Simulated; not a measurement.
Frequency calculation, with input and output: CH6AlNO

The run: frequency calculation of CH6AlNO. Method and program: HF/STO-3G, RHF.

The geometry was optimised with HF/STO-3G. Figures and captions count atoms from 1; the log counts them from 0 in places.

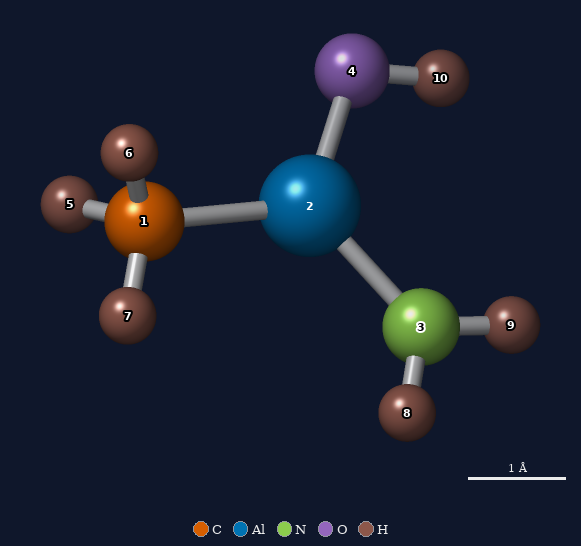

**Figure 1.** The input geometry (ball-and-stick view, seen at a tilt; atoms are numbered from 1 in the order of the input). Sticks mark near contacts. Bond lengths as drawn: Al–C 1.89 Å, Al–N 1.72 Å, Al–O 1.68 Å, C–H 1.08 Å, H–N 1.02 Å and H–O 0.98 Å.

**Summary**

| quantity | value |
| --- | --- |
| outcome | converged |
| total energy | −407.586745 hartree |
| basis functions | 30 |
| largest force | 0.001 eV/Å |
| zero-point energy | 0.089490 hartree |
| dipole moment | 1.63 D |
| wavenumbers, lowest and highest | 12i and 4240 cm⁻¹ |
| hardware | 1 thread of Arm Neoverse V1, 24 GiB of memory available, shared host |
| wall time | 26 s |
| peak memory | 0.08 GiB |

**The input**
```yaml
crystal:
  periodic: [false, false, false]
  atoms:
    - {symbol: C, position_ang: [-1.239168, 1.046734, -0.079467]}
    - {symbol: Al, position_ang: [0.349763, 0.028736, -0.171217]}
    - {symbol: "N", position_ang: [0.516153, -1.470740, 0.650470]}
    - {symbol: O, position_ang: [1.653712, 0.576115, -1.069795]}
    - {symbol: H, position_ang: [-1.634752, 1.265728, -1.063176]}
    - {symbol: H, position_ang: [-1.077637, 2.000731, 0.406556]}
    - {symbol: H, position_ang: [-2.022212, 0.541577, 0.470952]}
    - {symbol: H, position_ang: [-0.198667, -1.906723, 1.224238]}
    - {symbol: H, position_ang: [1.338673, -2.066348, 0.645950]}
    - {symbol: H, position_ang: [2.397134, -0.067110, -1.011411]}
basis:
  gaussian:
    orbitals: STO-3G
hamiltonian:
  xc: hf
phonons:
  temperatures:
    t_min: 298.15
    t_max: 298.15
    t_step: 1
```

Command:
```bash
dft run job.yaml --threads 1 --pin off --max-ram 3480MiB --events-out events.jsonl --progress --plain --runs-dir runs
```

**Log**
```
Functional definition: HF
  name "HF"
  exchange = exact_x
  correlation = 0
419 factors; integrals over basis functions are off by at most 2.0e-5 eV
mean field evaluation 1: about -11088.3400 eV, gradient 2.8e1 eV
mean field evaluation 2: about -11088.4030 eV, gradient 2.8e1 eV
mean field evaluation 4: about -11090.9945 eV, gradient 1.2e0 eV
mean field evaluation 8: about -11091.0004 eV, gradient 1.2e-5 eV
mean field -11091.00035845 eV, -407.5867454229 hartree, gradient 2.6e-5 eV, S^2 0.000000; 0 other end points of the search recorded, 0 dependent functions left out
the calculation of the forces begins
reference -11091.00035845 eV, -407.5867454229 hartree; 20, 20 occupied and 10, 10 virtual orbitals, 419 factors
these checks for a lower state are left out or cut short: stability, starts, cluster_reference, orbital_swaps, neighbouring_geometries, increment
419 factors; integrals over basis functions are off by at most 2.0e-5 eV
mean field evaluation 16: about -11091.0002 eV, gradient 2.5e-6 eV
mean field -11091.00015864 eV, -407.5867380800 hartree, gradient 2.5e-6 eV, S^2 0.000000; 0 other end points of the search recorded, 0 dependent functions left out
[... from here on the field's lines of each further geometry are left out, up to the last ...]
the calculation of the forces begins
reference -11091.00035306 eV, -407.5867452247 hartree; 20, 20 occupied and 10, 10 virtual orbitals, 419 factors
these checks for a lower state are left out or cut short: stability, starts, cluster_reference, orbital_swaps, neighbouring_geometries, increment
419 factors; integrals over basis functions are off by at most 2.0e-5 eV
mean field -11091.00035264 eV, -407.5867452093 hartree, gradient 2.5e-6 eV, S^2 0.000000; 0 other end points of the search recorded, 0 dependent functions left out
the calculation of the forces begins
reference -11091.00035264 eV, -407.5867452093 hartree; 20, 20 occupied and 10, 10 virtual orbitals, 419 factors
WARN: phonons: modes at or below zero, which the zero-point energy, F, S and C_V leave out: 1, the lowest at -11.76 cm⁻¹. A minimum has none, and a first-order saddle one
Total energy: -11091.00035845 eV, -407.5867454229 hartree
Atom 0 at    -1.239168     1.046734    -0.079467 Å, force     0.000185     0.000504    -0.000168 eV/Å
Atom 1 at     0.349763     0.028736    -0.171217 Å, force     0.000223    -0.000477     0.000235 eV/Å
Atom 2 at     0.516153    -1.470740     0.650470 Å, force    -0.000030     0.000022     0.000106 eV/Å
Atom 3 at     1.653712     0.576115    -1.069795 Å, force     0.000047     0.000090    -0.000297 eV/Å
Atom 4 at    -1.634752     1.265728    -1.063176 Å, force     0.000052    -0.000103     0.000276 eV/Å
Atom 5 at    -1.077637     2.000731     0.406556 Å, force    -0.000138    -0.000186    -0.000030 eV/Å
Atom 6 at    -2.022212     0.541577     0.470952 Å, force    -0.000106    -0.000125    -0.000026 eV/Å
Atom 7 at    -0.198667    -1.906723     1.224238 Å, force    -0.000046     0.000064    -0.000166 eV/Å
Atom 8 at     1.338673    -2.066348     0.645950 Å, force    -0.000081     0.000196    -0.000018 eV/Å
Atom 9 at     2.397134    -0.067110    -1.011411 Å, force    -0.000105     0.000013     0.000090 eV/Å
Dipole moment:     0.028773    -0.295741     0.163935 e Å
Vibrations: -11.76 225.10 263.93 275.26 317.95 366.50 387.57 743.22 839.80 903.29 905.76 980.08 1080.71 1141.56 1666.46 1873.83 1873.92 1990.33 3545.88 3722.90 3728.88 4014.10 4195.08 4239.50 cm⁻¹, zero-point energy 2.435149 eV
```

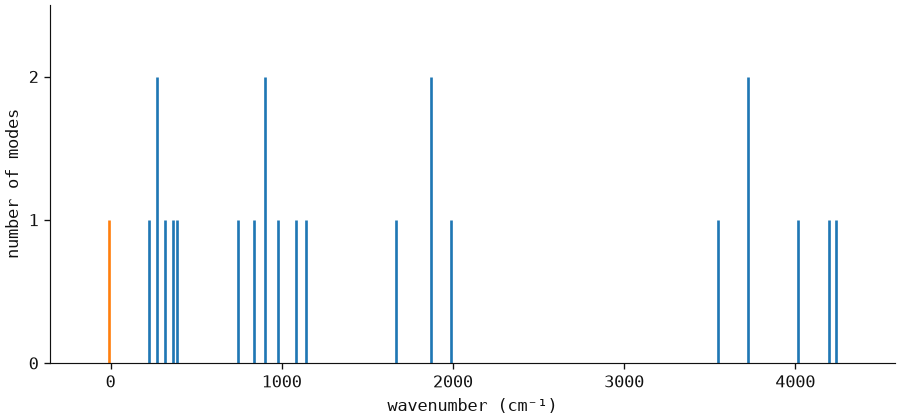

**Figure 2.** Harmonic vibrational wavenumbers from the force constants; neighbouring modes closer than 19 cm⁻¹ are counted in one stick, and imaginary ones are drawn at negative wavenumbers. 24 modes from 12i to 4240 cm⁻¹, 1 imaginary beyond 8i (12i cm⁻¹): not a clean minimum; so soft a mode can be a shallow saddle, an incomplete relaxation or noise of the force constants.

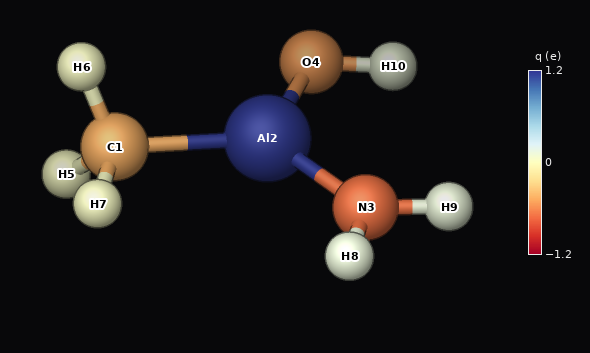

**Figure 3.** Mulliken charges, as the colour of each atom (ball-and-stick view, seen at a tilt; atoms are numbered from 1 in the order of the input; Mulliken charges depend strongly on the basis). By element: C −0.44, Al +1.16, N −0.68, O −0.52 and H +0.03 to +0.13 e.
